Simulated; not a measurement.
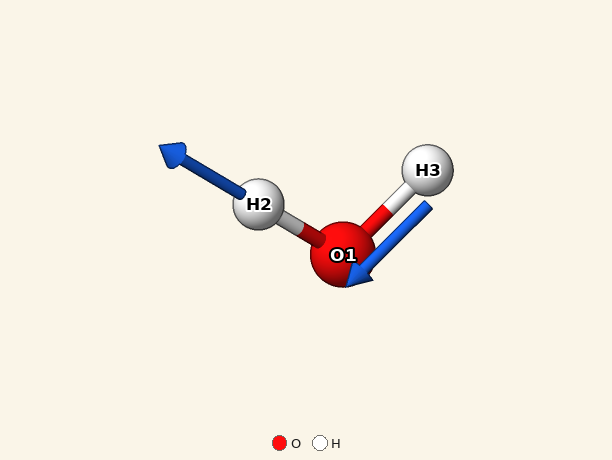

The arrows show one normal mode. Harmonic vibrations computed with RKS PBE0-D4/def2-TZVP at a stationary point of the same level.

Q: Describe the motion.

A: Mostly out-of-phase stretching of 2 O–H bonds.

Q: Estimate its harmonic wavenumber.

A: 3959 cm⁻¹; it is mode 3 of 3 counted from the lowest.

Cost: the PBE0-D4/def2-TZVP vibrational analysis behind this (3 atoms in its input) took 2.2 s of wall time on 4 threads of Intel Xeon at 2.5 GHz. The host was shared with other jobs. The program was a development build.
